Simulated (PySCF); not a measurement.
# Excited-state calculation of C3H4F2Si

- system: C3H4F2Si, SMILES FCC#C[SiH2]F
- method: TDDFT HF/def2-SVPD, vertical, gas phase, core orbitals frozen in the response (PySCF 2.14.0)

The geometry comes from this level: PBE0-D3(BJ)/def2-SVP.

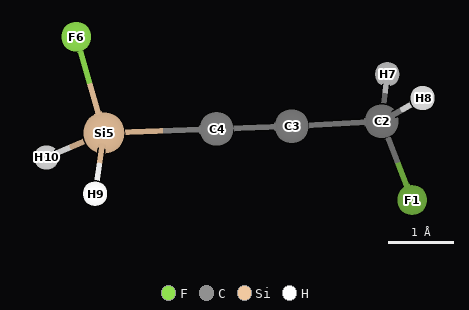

Fig. 1: The structure as given in the input (ball-and-stick view, seen at a tilt; atoms are numbered from 1 in the order of the input).

The input:
```
{"job": {"kind": "uv", "xc": "HF", "basis": "def2-SVPD", "ip": true}, "charge": 0, "multiplicity": 1}
F     -2.850419     1.041711    -0.137509
C     -2.205137    -0.142060    -0.363772
C     -0.769431    -0.031815    -0.132731
C      0.431437     0.038175     0.056779
Si     2.231753     0.143680     0.339258
F      2.875194    -1.323184     0.075640
H     -2.386660    -0.457471    -1.406299
H     -2.625871    -0.913873     0.304344
H      2.506186     0.524053     1.748379
H      2.843352     1.099209    -0.619339
```

The first line tells a small driver script what to run in PySCF; the rest is the geometry in Å.

Machine: 1 CPU thread, shared host.

Launch command:
```bash
OMP_NUM_THREADS=1 python <driver script> task.json out
```

The program's output:
```
final grid: 90248 points
cycle   1  E = -603.2905563590  dE =  6.752e-01  |g| = 7.175e-01  |ddm| = 5.180e+00
cycle   2  E = -603.3915030167  dE = -1.009e-01  |g| = 4.084e-01  |ddm| = 1.919e+00
cycle   3  E = -603.4209426766  dE = -2.944e-02  |g| = 7.510e-02  |ddm| = 6.379e-01
cycle   4  E = -603.4225761952  dE = -1.634e-03  |g| = 2.750e-02  |ddm| = 2.911e-01
cycle   5  E = -603.4227765484  dE = -2.004e-04  |g| = 8.123e-03  |ddm| = 1.013e-01
cycle   6  E = -603.4227949563  dE = -1.841e-05  |g| = 1.908e-03  |ddm| = 2.174e-02
cycle   7  E = -603.4227964701  dE = -1.514e-06  |g| = 5.233e-04  |ddm| = 8.342e-03
cycle   8  E = -603.4227966385  dE = -1.685e-07  |g| = 1.804e-04  |ddm| = 2.053e-03
cycle   9  E = -603.4227966708  dE = -3.227e-08  |g| = 8.269e-05  |ddm| = 6.050e-04
cycle  10  E = -603.4227966788  dE = -7.999e-09  |g| = 4.855e-05  |ddm| = 2.009e-04
cycle  11  E = -603.4227966828  dE = -4.054e-09  |g| = 2.347e-05  |ddm| = 1.727e-04
cycle  12  E = -603.4227966839  dE = -1.089e-09  |g| = 7.804e-06  |ddm| = 1.139e-04
cycle  13  E = -603.4227966840  dE = -9.163e-11  |g| = 1.957e-06  |ddm| = 3.839e-05
converged SCF energy = -603.4227966840

Static polarisability (au): isotropic 57.820, principal 45.854 46.379 81.229

Singlet excitations
state   eV       nm        f      main configurations
  1   5.1109    242.6   0.00023   H->L 0.42, H->L+1 0.21, H->L+5 0.09
  2   5.8955    210.3   0.00143   H->L+3 0.35, H-1->L 0.26, H-1->L+1 0.12
  3   6.1543    201.5   0.00026   H-1->L+3 0.77
  4   8.3972    147.6   0.01835   H->L+1 0.60, H->L 0.24
  5   8.8455    140.2   0.09417   H-1->L+1 0.53, H-1->L 0.30
  6   9.1189    136.0   0.01444   H-2->L 0.36, H-2->L+1 0.20, H->L+5 0.14
  7   9.3188    133.0   1.64904   H->L+3 0.47, H-1->L 0.25, H-1->L+1 0.22
  8   9.8330    126.1   0.00264   H->L+4 0.39, H->L+2 0.31
  9   9.9703    124.4   0.00111   H->L+2 0.41, H->L+4 0.17, H-2->L+4 0.10
 10  10.0167    123.8   0.01370   H-3->L 0.50, H-3->L+1 0.25

Triplet excitations (Tamm-Dancoff, eV): 4.1031 4.7814 5.0080 5.9465
Vertical ionisation energy (delta-SCF) = 9.6069 eV
```

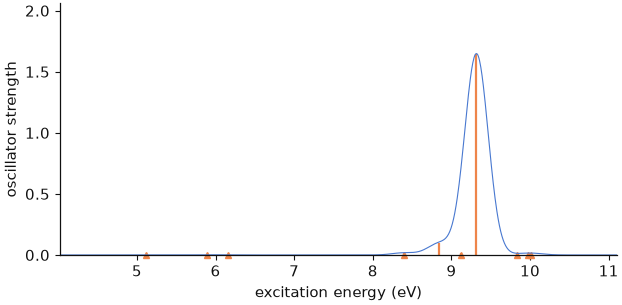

Fig. 2: Computed excitations as sticks (degenerate states added up, dark ones marked on the axis), with a Gaussian envelope of 0.35 eV full width at half maximum, scaled to the tallest. Of the 10 states the lowest lies at 5.11 eV (f = 0.000); the strongest line is at 9.32 eV, or 133 nm (f = 1.649).

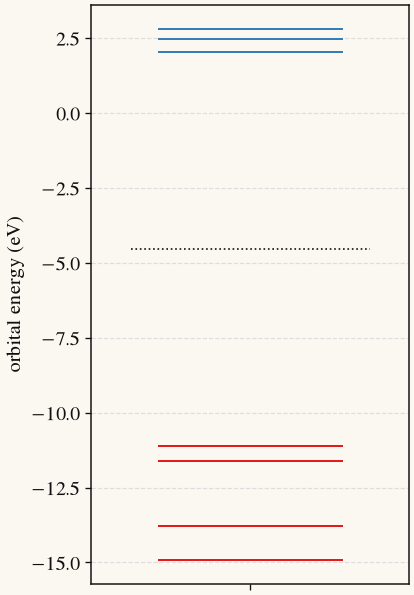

Fig. 3: Orbital energies near the frontier; the dotted line parts filled from empty levels, and levels within 0.02 eV of each other stand side by side. Highest filled −11.12 eV, lowest empty 2.04 eV, 13.16 eV apart.

Key numbers:

| quantity | value |
| --- | --- |
| outcome | converged |
| total energy | −603.422797 hartree |
| HOMO | −11.12 eV |
| LUMO | 2.04 eV |
| dipole moment | 0.75 D |
| mean polarisability | 57.82 a.u. |
| vertical ionisation energy | 9.61 eV |
| lowest singlet excitation | 5.11 eV |
| wall time | 21 s |
| peak memory | 0.74 GiB |

Hardware used: one thread of Arm Neoverse N1. The machine was shared with other jobs.
